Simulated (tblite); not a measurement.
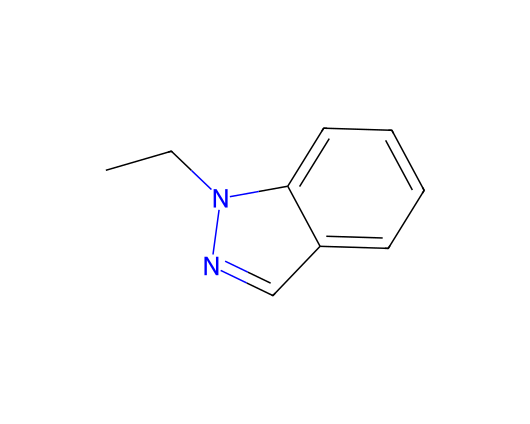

The picture comes from a calculation with tblite.

Q: Transcribe the drawing into SMILES.

A: CCn1ncc2ccccc21

Q: Give the formula, hydrogens included.

A: C9H10N2.

Q: An optimisation with GFN2-xTB gave a structure of which point group?

A: C1. Other conformers may differ.

The GFN2-xTB harmonic vibrations run behind this (21 atoms in its input) took 1 s of wall time on 2 threads of Intel Xeon Platinum 8488C, with a peak memory of 0.18 GiB. The host was shared, so the time is rough.
